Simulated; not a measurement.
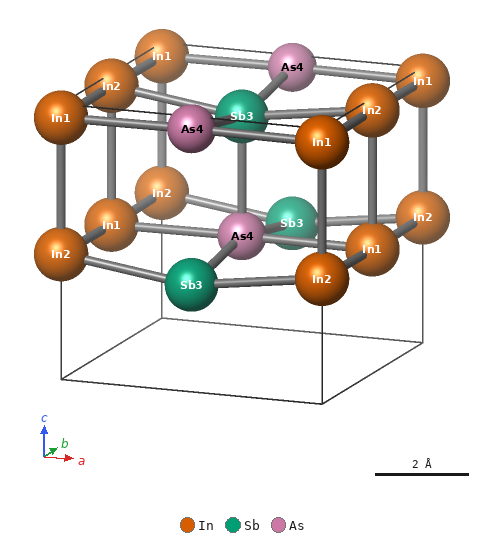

Figure 1. The structure as given in the input (ball-and-stick view of the cell 2 times as large as that of the calculation, set on its symmetry axes, seen slightly off an axis; atoms are numbered from 1 in the order of the input). Near neighbours in the crystal (not all of them lie inside the picture): In has 2 As at 3.03 Å and 4 In at 2.98 to 3.09 Å; In has 4 In at 2.98 to 3.09 Å and 2 Sb at 3.06 Å; Sb has 3 As at 2.66 to 3.00 Å and 2 In at 3.06 Å; As has 2 In at 3.03 Å and 3 Sb at 2.66 to 3.00 Å.

**In₂SbAs: single-point calculation**

In₂SbAs (Amm2, 4 atoms in the cell), computed with DFT, RPBE, plane waves, PAW, no spin polarisation.

The structure was made by a generator, so it may or may not be a known phase. Figures and captions count atoms from 1; the log counts them from 0 in places.

## Input file
```yaml
crystal:
  lattice:
    - [6.0673324613, 0.0, 0.0]
    - [0.0, 2.9756975992, 3.0683077002]
    - [0.0, -2.9756975992, 3.0683077002]
  atoms:
    - { symbol: In, position: [0.0, -0.0490707173, -0.0490707173] }
    - { symbol: In, position: [0.0, 0.4552192074, 0.4552192074] }
    - { symbol: Sb, position: [0.5, 0.388589214, 0.388589214] }
    - { symbol: As, position: [0.5, 0.9552622959, 0.9552622959] }
basis:
  ecutwfc: 420
kpoints:
  mp_grid: { grid: [4, 6, 6] }
hamiltonian:
  xc: rpbe
scf:
  occupations: { method: gaussian, width: 0.1 }
output:
  forces: true
  eigenvalues: true
  stress: true
```

Hardware: 1 thread of Intel Xeon (Granite Rapids), 192 GiB of memory available, shared host.

Launched with:
```bash
dft run input.yaml --threads 1 --pin off --max-ram 2560MiB --backend cpu --events-out ev --progress --plain --runs-dir out
```

## The program's output
```
Engine: dft, x86_64-unknown-linux-gnu
Pseudopotentials: kind: paw
Pseudopotential: In, paw, valence charge 13, recommended cutoff 420 eV (normal), In.paw
Pseudopotential: Sb, paw, valence charge 15, recommended cutoff 420 eV (normal), Sb.paw
Pseudopotential: As, paw, valence charge 15, recommended cutoff 420 eV (normal), As.paw
Functional definition: RPBE
  parameter kappa = 0.804
  parameter beta = 0.06672455060314922
  exchange = rpbe_x(kappa = kappa, mu = beta*pi^2/3)
  correlation = pbe_c(beta = beta)
Crystal: 4 atoms, lattice volume = 110.794 Å³
Basis set: ecut = 420 eV, 2175 PW (Γ), exchange–correlation on 90×60×60 points (8 copies of the dense FFT grid, shifted against one another)
Bands: 34, of which v1, the nominal top of the filled ones, is band 28 counted from 1 (27 counted from 0)
Symmetry: 4 space group operations
Space group: Amm2 (ITA 38), of the structure as read, at distance tolerance 4.8e-5 Å
k-points: 39 of 144 (time reversal used)
Non-local potential: In, projectors of the file, l = 0: 2, l = 1: 2, l = 2: 2, l = 3: 2
Non-local potential: Sb, projectors of the file, l = 0: 2, l = 1: 2, l = 2: 2, l = 3: 2
Non-local potential: As, projectors of the file, l = 0: 2, l = 1: 2, l = 2: 3, l = 3: 1
PAW form: soft (Blöchl's): semilocal exchange-correlation on the pseudo side does not see the compensation charge
PAW frozen core: In, regenerated for the run's functional, and the local potential with it (the file was generated under x = pbe(κ = 0.804, μ = 0.2195149727645171), c = pbe(β = 0.06672455060314922))
PAW frozen core: Sb, regenerated for the run's functional, and the local potential with it (the file was generated under x = pbe(κ = 0.804, μ = 0.2195149727645171), c = pbe(β = 0.06672455060314922))
PAW frozen core: As, regenerated for the run's functional, and the local potential with it (the file was generated under x = pbe(κ = 0.804, μ = 0.2195149727645171), c = pbe(β = 0.06672455060314922))
PAW one-centre angular grid: In, 590 points (default); XC on 64 Gauss nodes
PAW one-centre angular grid: Sb, 590 points (default); XC on 64 Gauss nodes
PAW one-centre angular grid: As, 590 points (default); XC on 64 Gauss nodes
Initial density: superposition of atomic densities (neutral atoms: chi_scale 0, normalization atom), corrected by the library's trained network
Initial wavefunctions: pseudopotential atomic-orbital guess
Functional: x = rpbe, c = pbe(β = 0.06672455060314922)
SCF iter   1: F=—  HF=-22567.446472 eV  |F-HF|=—  |Δ(HF+E_count)|=         —  Δρ=2.94e-3  dr2=7.37e-3  ethr=1.77e-3  ⟨swp⟩=7.3  Hψ=5616  notcnv=0
preconditioner: auto → Kerker (q_TF=auto, 2.435 Å⁻¹)  [metal: Δε(μ)=0.023 eV  Ē_g=13.173 eV  σ=0.100 eV  W_gap=0.13  n_scr=28 (ndim 8)  ℏωp=21.2 eV  f_vac=0.001  D(μ)=2.43/eV (n_scr^D=14)]
SCF iter   2: F=—  HF=-22567.442527 eV  |F-HF|=—  |Δ(HF+E_count)|=   3.94e-3  Δρ=1.17e-3  dr2=1.75e-3  ethr=1.32e-5  ⟨swp⟩=2.1  Hψ=2627  notcnv=0
SCF iter   3: F=—  HF=-22567.442515 eV  |F-HF|=—  |Δ(HF+E_count)|=   1.23e-5  Δρ=5.81e-4  dr2=5.13e-4  ethr=3.12e-6  ⟨swp⟩=1.5  Hψ=1299  notcnv=0
SCF iter   4: F=—  HF=-22567.442520 eV  |F-HF|=—  |Δ(HF+E_count)|=   5.37e-6  Δρ=1.33e-4  dr2=4.09e-5  ethr=9.16e-7  ⟨swp⟩=2.0  Hψ=2368  notcnv=0
SCF iter   5: F=—  HF=-22567.442496 eV  |F-HF|=—  |Δ(HF+E_count)|=   2.42e-5  Δρ=8.86e-5  dr2=1.58e-5  ethr=7.31e-8  ⟨swp⟩=2.0  Hψ=2356  notcnv=0
SCF iter   6: F=—  HF=-22567.442497 eV  |F-HF|=—  |Δ(HF+E_count)|=   1.09e-6  Δρ=2.65e-5  dr2=1.58e-6  ethr=2.82e-8  ⟨swp⟩=2.9  Hψ=2339  notcnv=0
SCF iter   7: F=—  HF=-22567.442498 eV  |F-HF|=—  |Δ(HF+E_count)|=   8.97e-7  Δρ=1.03e-5  dr2=1.67e-7  ethr=2.82e-9  ⟨swp⟩=2.9  Hψ=2354  notcnv=0
SCF iter   8: F=-22567.442498 eV  HF=-22567.442498 eV  |F-HF|=3.28e-9  |Δ(HF+E_count)|=   1.06e-7  Δρ=3.03e-6  dr2=1.72e-8  ethr=1.79e-10  ⟨swp⟩=8.4  Hψ=5334  notcnv=0
SCF 1 converged in 8 iterations: F = -22567.442498 eV  dr2 = 1.72e-8
  greatest PAW one-centre occupation: 0.999 electrons in one spin orbital (limit 2), on the As atom at site 3 (counted from 0), in its partial waves of l = 2
SCF converged after 8 iterations
Free energy (F): -22567.442498 eV
Harris-Foulkes:  -22567.442498 eV  (|F-HF|=3.28e-9)
Internal energy: -22567.430236 eV  (E = F + TS)
E sigma→0 (E₀):  -22567.436367 eV
Entropy (-TS):   -0.012262 eV (-3.066 meV/atom)
Fermi energy:    9.211001 eV
--- Per-component energies (eV) ---
  E_band       = -495.003763
  E_kinetic    = 790.243247
  E_local      = -5740.788136  (includes V_loc(G=0)·N_el)
  E_nonlocal   = 421.155959
  E_hartree    = 2633.015055
  E_xc         = -649.061716
  E_vxc        = -372.058858  (∫ρ·V_xc dr)
  E_paw        = -14746.372645  (= ΣΔE_a)
  E_vpaw       = -859.586310  (= ΣTr[D̂ρ^β])
  E_aug_tail   = 0.000057  (compensation charges beyond the density's cutoff)
  E_ewald      = -5275.512793
  E_core_change = -0.109264  (= ΣΔE_core)
  E_smearing   = -0.012262  (= −TS)
  E_closure    = 0.000000  (closes the sum)
  Σ components = -22567.442498   (vs F -22567.442498, Δ=0.00e0)
--- Forces (eV/Å), atoms counted from 1 ---
  atom   1  In     0.00000000     0.00000000    -0.03448557
  atom   2  In     0.00000000     0.00000000     0.04779566
  atom   3  Sb     0.00000000     0.00000000     0.05539423
  atom   4  As     0.00000000     0.00000000    -0.06869029
  max |Σ_I F_I| component: 1.40e-5 eV/Å
--- Stress (GPa, compression-positive) ---
        1.346231       0.000000       0.000000
        0.000000       1.667646       0.000000
        0.000000       0.000000       1.476159
  P = ⅓ Tr σ = 1.4967 GPa (14.967 kbar)
--- Band table (eV; the first three rows and the last of 39) ---
  k-point 0: bands = ["-26.3351", "-26.3300", "-26.2859", "-26.2857", "-26.2759", "-19.8764", "-19.8747", "-19.8272", "-19.8191", "-19.8164", "-5.7965", "-5.5625", "-5.5372", "-5.3800", "-5.3496", "-5.1522", "-5.1374", "-5.1124", "-5.0338", "-4.8162", "-2.8969", "1.9802", "2.7906", "4.6752", "6.4614", "6.4687", "9.2329", "10.2082", "10.2636", "10.4236", "11.3788", "13.3246", "14.1468", "14.2899"]
  k-point 1: bands = ["-26.3350", "-26.3299", "-26.2859", "-26.2858", "-26.2759", "-19.8772", "-19.8738", "-19.8273", "-19.8186", "-19.8166", "-5.7397", "-5.5223", "-5.5062", "-5.3645", "-5.3387", "-5.1669", "-5.1594", "-5.1320", "-5.0629", "-4.8924", "-2.7128", "1.6891", "2.6636", "4.8880", "6.6360", "6.8639", "8.1032", "8.7978", "10.6002", "11.5980", "12.0490", "12.4343", "14.1383", "14.2538"]
  k-point 2: bands = ["-26.3349", "-26.3297", "-26.2860", "-26.2858", "-26.2758", "-19.8787", "-19.8721", "-19.8276", "-19.8177", "-19.8168", "-5.5796", "-5.4273", "-5.4152", "-5.3232", "-5.3069", "-5.2214", "-5.2057", "-5.1821", "-5.1476", "-5.0904", "-2.2119", "0.6167", "3.2197", "5.4940", "5.9606", "7.1407", "7.7697", "7.8139", "10.5954", "10.7718", "11.8385", "13.1852", "14.5818", "14.9235"]
  k-point 38: bands = ["-26.3351", "-26.3291", "-26.2860", "-26.2859", "-26.2756", "-19.8820", "-19.8676", "-19.8280", "-19.8175", "-19.8147", "-5.6380", "-5.5474", "-5.4221", "-5.4017", "-5.2765", "-5.2078", "-5.1255", "-5.1028", "-5.0936", "-5.0365", "-1.0509", "0.3442", "4.3828", "4.6717", "4.7215", "4.9923", "6.7220", "6.8377", "10.4904", "11.2815", "12.3249", "12.7807", "15.0041", "15.0778"]
```

## Summary

- outcome: converged
- space group (tolerance 0.01 Å): Amm2 (38)
- electrons treated: 56
- free energy: −22567.4425 eV
- Fermi energy: 9.211 eV
- gap on the k-point mesh: none (metallic)
- pressure: 1.50 GPa
- largest force (length of the vector): 0.069 eV/Å
- wall time: 11 s
- peak memory: 0.45 GiB

## Notes

Settings chosen away from the usual ones: hamiltonian.xc set to rpbe (from pbe); kpoints.mp_grid.grid set to [4, 6, 6] (from [8, 12, 12]). These settings are looser than, or depart from, a standard set-up, so the numbers are not reference values for this system.
